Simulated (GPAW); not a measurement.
# Charge redistribution in MgTe

MgTe in the hexagonal space group P6₃mc, with a = 4.605 Å and c = 7.508 Å. Plotted is the PBE density from GPAW (a 450 eV cutoff and 6 × 6 × 3 k-points) minus the superposed densities of free spherical atoms, in a plane that holds the shortest Te–Mg distance. The cell and the atoms were relaxed with PBE first. Orange marks more electrons than in the free atoms, purple fewer; grey discs hide the 0.65 Å about each nucleus in or near the plane.

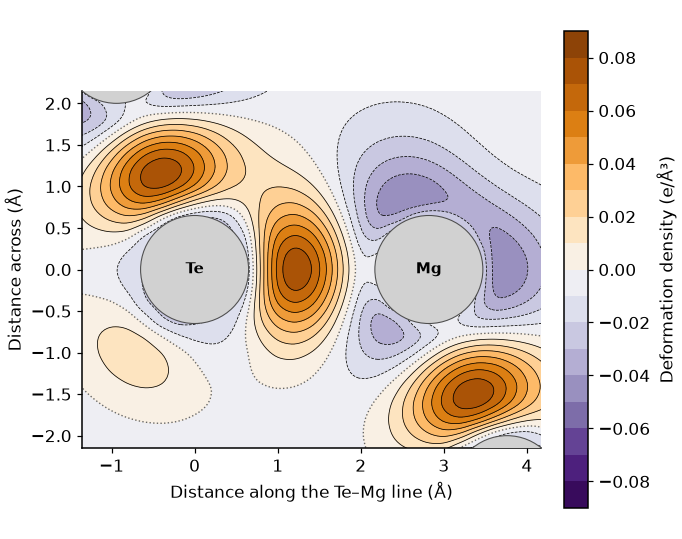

Te and Mg are 2.82 Å apart. Along the line between them the deformation density peaks 1.18 Å from Te, at 0.082 e/Å³; halfway it is 0.074 e/Å³. Counted over the region closer to an atom than to any other, the charges are Te −0.28 e and Mg +0.28 e (positive where electrons were lost). In the whole cell, more than half an ångström from the nuclei, the deformation density runs from −0.053 to 0.083 e/Å³.

Unless a measurement is named, the values are calculated.

Run time: 17 s on 4 MPI ranks of Arm Neoverse N1, shared host (GPAW, SCF and density, PBE, MgTe, 4 atoms, k-mesh 6×6×3, cutoff 450 eV).
